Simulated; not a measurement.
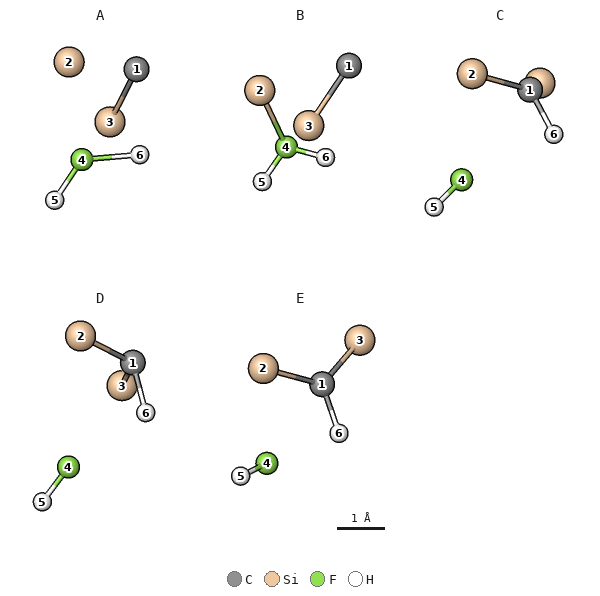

5 geometries from one relaxation of CH₂FSi₂ (charge +1), in shuffled order. A ball-and-stick model, seen from a free direction.



The calculation used an electronic-structure code, RKS PBE-D4/def2-SVP. Set-up: force threshold 0.03 eV/Å; at most 250 steps.

### Order the frames from highest to lowest energy.

B, A, D, C, E. They are steps 0, 4, 9, 13, 20, at +381.7 kcal/mol, +139.4 kcal/mol, +14.9 kcal/mol, +5.24 kcal/mol relative to the last. Over 19 accepted moves (20 points after the start) the energy falls by 381.7 kcal/mol. Largest force component: 9.5 eV/Å at the start, 0.012 eV/Å at the end. The line search rejected the trial step at point 19 of the run, counted from 0. The forces were under the threshold at step 18 (counted from 0), but the run went on from there. The largest move after the best rigid fit is that of Si3, 1.90 Å. Largest moves by element: Si 1.90 Å, H 1.64 Å, F 1.16 Å, C 1.06 Å. Among the contacts that change: Si3–F4 2.040 → 4.606 Å, F4–H6 0.910 → 2.550 Å, C1–H6 2.750 → 1.119 Å, C1–Si2 3.304 → 1.794 Å. New bonds form: C1–H6 (2.75 → 1.12 Å), C1–Si2 (3.30 → 1.79 Å). Bonds break: F4–H6 (0.91 → 2.55 Å).

Timing: the run behind this (6 atoms in its input) took 28 s (wall time) on 2 threads of Arm Neoverse V2. The command was `dft run in.yaml --threads 2 --pin off --events-out ev --progress --plain --max-ram 4352MiB`. The host was shared with other jobs. The program was a development build.
